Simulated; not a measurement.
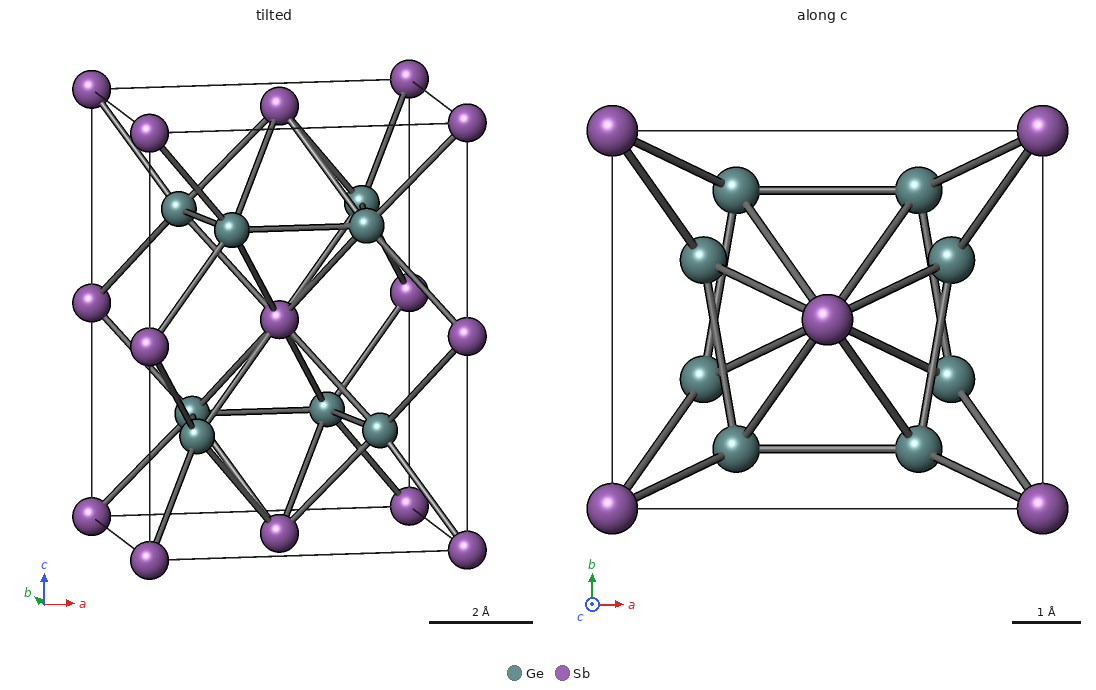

View slightly off an axis and along the c axis, drawn as a ball-and-stick model. Atoms at the boundary of the conventional unit cell (the box) are drawn once for each face, edge or corner they touch. Cell: a = 6.34 Å, b = 5.57 Å, c = 8.46 Å, α = 90.00°, β = 90.00°, γ = 90.00°.

Its origin is a structure type filled with these elements by a generator (whether the compound takes this form wasn't checked). Earlier steps of the study may have refined or changed the cell and positions. The program was used for an electronic-structure calculation on it.

Question: What is this?

Answer: Formula: Ge2Sb. The atoms follow space group Cmcm (No. 63); the Bravais lattice is base-centred orthorhombic. The cell has 12 atoms, namely 8 Ge, 4 Sb. With all contacts inside bonding distance counted, the coordination numbers are Ge 7 and Sb 8.

Results below were computed with DFT PBE, scalar-relativistic, plane waves, PAW; the settings were a kinetic-energy cutoff of 420 eV, k-points about 0.15 Å⁻¹ apart, Gaussian smearing of 0.1 eV, no spin polarisation.

Question: How large a gap does the method give, if there is one?

Answer: A metal: bands cross the Fermi level.

Question: What are the atomic charges by Bader's partition?

Answer: Ge 0.00 e; Sb 0.00 e.

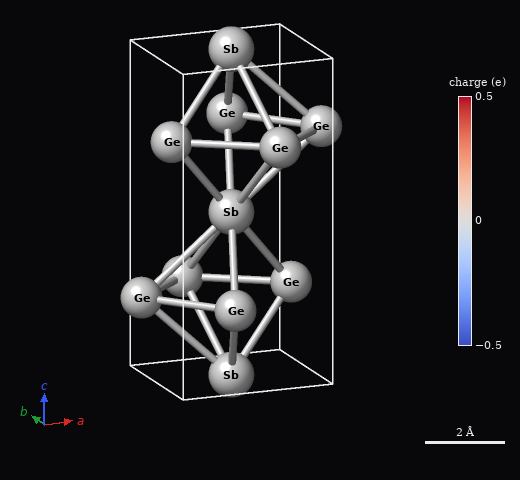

The atoms coloured by those charges. The run's cell of 6 atoms is drawn, so axes and origin can differ from the first picture.

Question: Is this the optimised geometry for these settings?

Answer: Yes. All forces vanish to within 0.01 eV/Å. The pressure is 0.0 GPa, close to zero.

The PBE single point behind this (6 atoms in its input) took 4.8 min of wall time on one thread of Intel Xeon Platinum 8488C (Sapphire Rapids), with a peak memory of 1.4 GiB. The command was `dft run input.yaml --threads 1 --pin off --max-ram 2560MiB --backend cpu --events-out ev --progress --plain --runs-dir out`. The host was shared, and the program was a development build.
